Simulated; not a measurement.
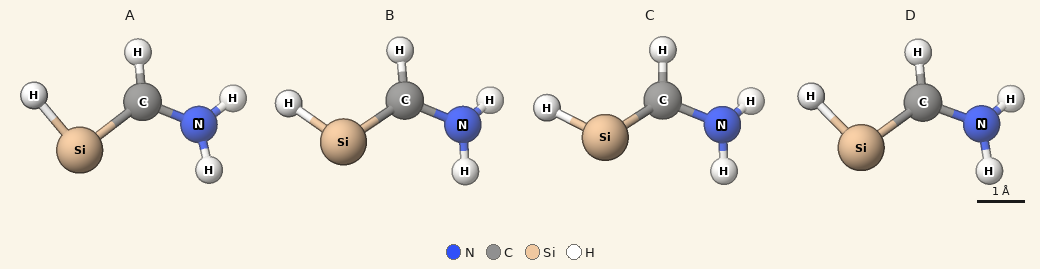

4 geometries from one relaxation of CH4NSi (multiplicity 2), in shuffled order. A ball-and-stick model, seen at a tilt.

The run was meant to prepare an end point of a later path (torsion) calculation, from a guessed geometry; whether the relaxed structure still is that end point isn't judged here.

Method: UKS B3LYP/def2-SVP. Set-up: collinear spin; force threshold 0.015 eV/Å; at most 40 steps.

**Order the frames from highest to lowest energy.**

C, B, D, A. They are steps 0, 1, 3, 9, at +7.26 kcal/mol, +3.78 kcal/mol, +1.34 kcal/mol relative to the last. The largest move after the best rigid fit is that of the Si atom, 0.40 Å. By element the largest moves are Si 0.40 Å, H 0.40 Å, N 0.15 Å, C 0.04 Å. Some distances before and after: C–Si 1.820 → 1.873 Å, C–N 1.395 → 1.346 Å, H–Si 1.487 → 1.532 Å, C–H 1.089 → 1.099 Å. Bond angles that change, for instance: C–Si–H 101.2° → 92.8°, C–N–H 116.1° → 123.1°, Si–C–H 119.1° → 124.6°. The energy falls by 7.26 kcal/mol in 8 accepted moves (9 points after the start). The largest force component goes from 1.3 to 0.0028 eV/Å. The line search rejected the trial step at point 4 of the run, counted from 0.

Run time: the B3LYP/def2-SVP relaxation behind this (7 atoms in its input) took 33 s of wall time on one thread of Arm Neoverse V1, with a peak memory of 0.15 GiB. The command was `dft run input.yaml --threads 1 --pin off --max-ram 2048MiB --backend cpu --events-out ev --progress --plain --runs-dir out`. The host was shared, so the time is rough. The program was a development build.
